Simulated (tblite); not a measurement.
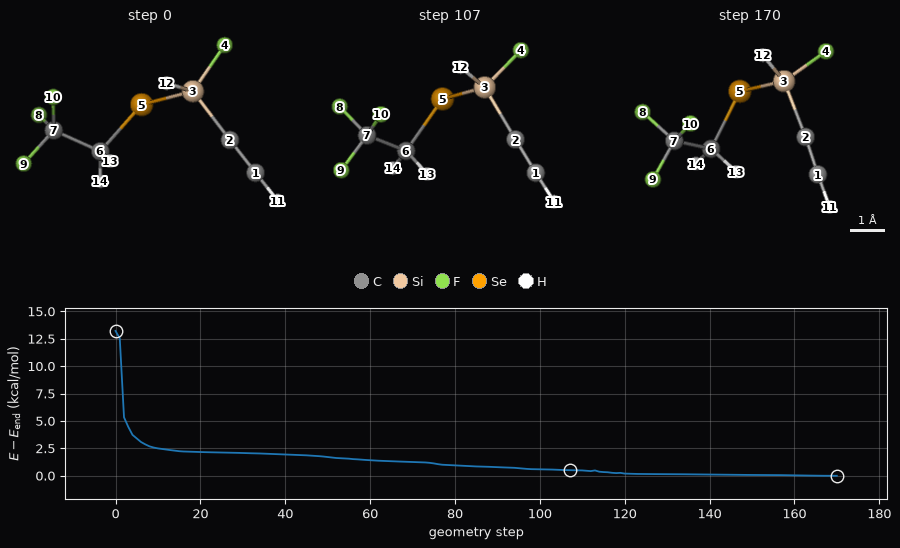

Frames of a relaxation of C₄H₄F₄SeSi, marked on the history of the run. The picture is a ball-and-stick view, seen at a tilt.

Method: tblite, GFN2-xTB geometry optimisation, gas phase. 

Describe the path.

After 170 geometry steps the energy has fallen by 13.2 kcal/mol. The largest move after the best rigid fit is that of H11, 1.54 Å. By element the largest moves are H 1.54 Å, F 1.48 Å, C 1.17 Å, Se 0.56 Å, Si 0.44 Å. Near-neighbour distances that change, for instance: Si3–F4 1.692 → 1.604 Å, C7–F8 1.384 → 1.336 Å, C7–F9 1.392 → 1.344 Å, C7–F10 1.379 → 1.346 Å. Among the angles between lasting bonds that change: Si3–Se5–C6 107.5° → 98.2°, Se5–Si3–H12 106.5° → 114.5°, F4–Si3–Se5 110.6° → 104.2°. Among other motions, groups turn about Se5–C6 by about 45°, Si3–Se5 by about 35°. The run took 2.4 s on 1 thread of Arm Neoverse N1, on a shared host. From step 0 to 107: F and H atoms move most (1.11 Å), energy −12.7 kcal/mol. From step 107 to 170: H11 moves most (0.73 Å), energy −0.51 kcal/mol.

| step | E − E(0), kcal/mol |
| --- | --- |
| 0 | 0.00 |
| 1 | -0.68 |
| 2 | -7.88 |
| 3 | -8.75 |
| 4 | -9.49 |
| 5 | -9.81 |
| 6 | -10.14 |
| 7 | -10.35 |
| 8 | -10.54 |
| 9 | -10.65 |
| 10 | -10.72 |
| 18 | -11.03 |
| 27 | -11.11 |
| 35 | -11.20 |
| 44 | -11.34 |
| 52 | -11.60 |
| 61 | -11.83 |
| 69 | -11.95 |
| 77 | -12.21 |
| 86 | -12.38 |
| 94 | -12.50 |
| 103 | -12.66 |
| 111 | -12.77 |
| 119 | -12.96 |
| 128 | -13.07 |
| 136 | -13.10 |
| 145 | -13.14 |
| 153 | -13.15 |
| 162 | -13.19 |
| 170 | -13.22 |
